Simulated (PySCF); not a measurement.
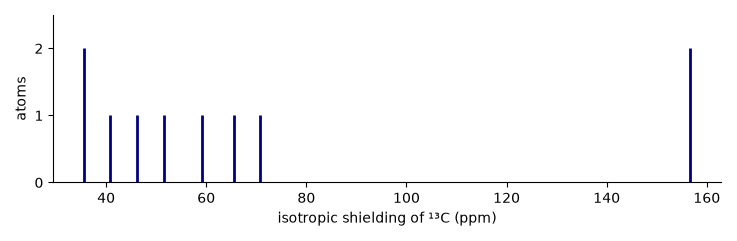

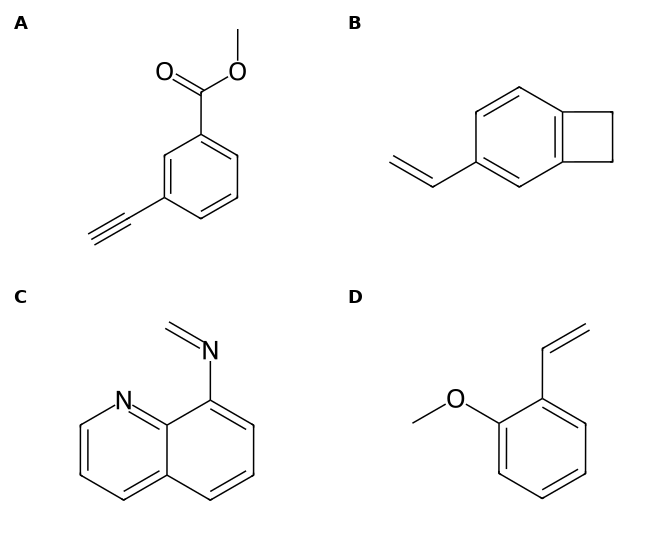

The sticks are computed shieldings of one of the molecules, for one fixed geometry (GFN2-xTB) with near-equal lines merged to their mean. Low shielding means a high chemical shift. Method: GIAO PBE0/pcSseg-1 NMR shielding, non-relativistic, gas phase (PySCF 2.14.0).

### Which molecule gives this pattern?

B, `C=Cc1ccc2c(c1)CC2`. Its 10 C atoms give lines at 35.5 (2 atoms), 40.8, 46.1, 51.5, 59.1, 65.5, 70.7, 156.7 (2 atoms) ppm.

Cost: 4 timed runs behind this (PBE0/pcSseg-1 NMR shielding; inputs of 20 atoms) needed 41 to 77 s of wall time each, on one thread (processor not recorded).
